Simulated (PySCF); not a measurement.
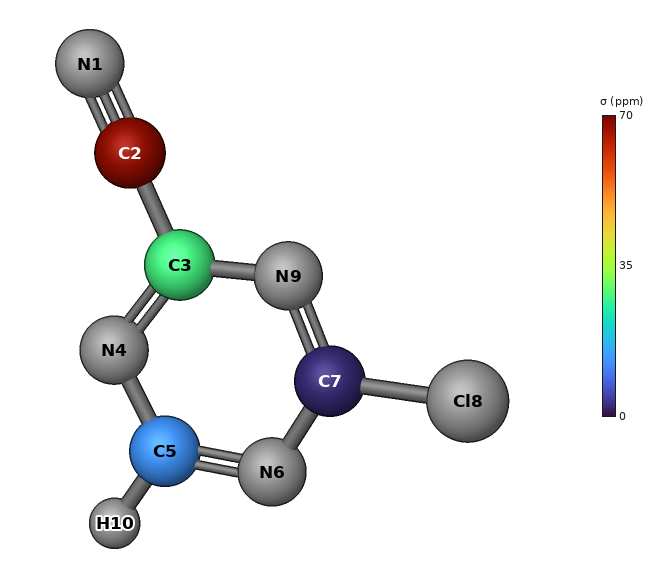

Atoms are coloured by their isotropic NMR shieldings (C only, the others grey). The computed structure is the end point of a GFN2-xTB optimisation. No frequency run is at hand to confirm it as a minimum. Level of theory: GIAO PBE0/pcSseg-1 NMR shielding, non-relativistic, gas phase (PySCF 2.14.0).

**Which C atom is the most shielded (lowest chemical shift)?**

C2 (67.4 ppm).

**Which C atom is the least shielded (highest chemical shift)?**

C7 (2.6 ppm).

**How wide is the range of C shifts?**

64.8 ppm.

List the isotropic NMR shieldings of the C atoms.

```csv
atom,σ (ppm)
C2,67.4
C3,28.0
C5,13.4
C7,2.6
```

The PBE0/pcSseg-1 NMR shielding run behind this (10 atoms in its input) took 22 s (wall time) on one thread (processor not recorded).
